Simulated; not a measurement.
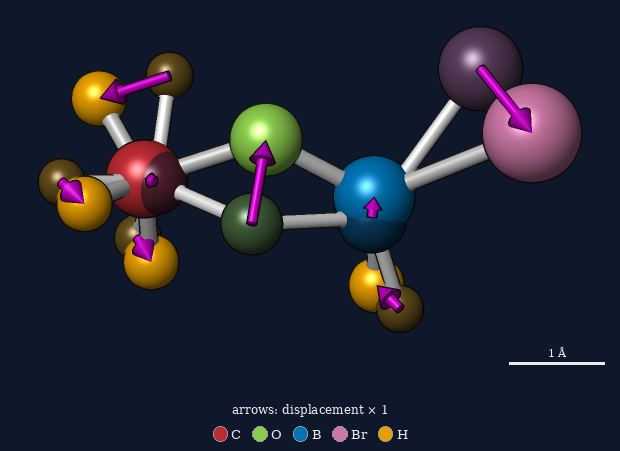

A relaxation of CH4BBrO (coarse preliminary run). The starting structure is drawn faded, the final one solid; purple arrows show the displacements, at their true length. The two geometries are superimposed by the best rigid fit.

A ball-and-stick model, seen at a tilt.

The start comes from a force field.

All numbers below come from RKS PBE-D4/def2-SVP. (force threshold 0.03 eV/Å; at most 200 steps)

> What happened in the run?

The Br atom moves most after the best rigid fit: 1.01 Å. By element the largest moves are Br 1.01 Å, O 0.98 Å, H 0.83 Å, B 0.23 Å, C 0.14 Å. Among the contacts that change: B–O 1.492 → 1.344 Å, C–O 1.351 → 1.424 Å, C–H 1.173 → 1.109 Å, B–H 1.156 → 1.216 Å. Among the angles between lasting bonds that change: C–O–B 109.1° → 122.5°, O–B–H 116.5° → 123.1°, Br–B–H 124.6° → 119.0°. Among other motions, groups turn about B–O by about 90°, C–O by about 60°. Over 11 accepted moves (12 points after the start) the energy falls by 1.088 eV. The largest force component goes from 4 to 0.015 eV/Å. The line search rejected the trial step at point 9 of the run, counted from 0.

Run time: a run of the calculation behind this (8 atoms in its input) took 9 s (wall time) on 2 threads (processor not recorded). The program was a development build.
